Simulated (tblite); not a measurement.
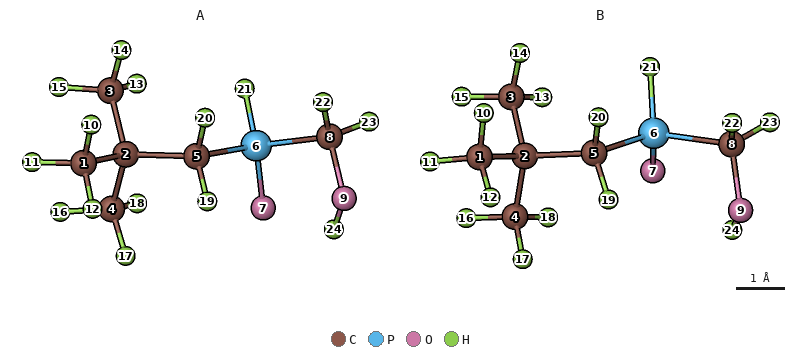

Two geometries of C$_{6}$H$_{15}$O$_{2}$P, drawn at one scale. One is the start of a relaxation, the other its converged end. Style: ball-and-stick. Shown at a tilt.

The calculation used tblite, GFN2-xTB geometry optimisation, gas phase. 

Question: Which of the two is the end point?

Answer: Structure B is the relaxed one. After 117 geometry steps the energy has fallen by 7.64 kcal/mol. The largest move after the best rigid fit is that of O7, 0.88 Å. By element the largest moves are O 0.88 Å, H 0.80 Å, P 0.30 Å, C 0.25 Å. Some distances before and after: P6–O7 1.513 → 1.469 Å, C8–O9 1.427 → 1.401 Å, C1–H11 1.106 → 1.087 Å, P6–C8 1.835 → 1.853 Å. Among the angles between lasting bonds that change: C5–P6–O7 109.1° → 117.4°, C8–P6–H21 109.2° → 103.5°, O7–P6–H21 119.2° → 114.3°. Groups turn about C5–P6 by about 20°.
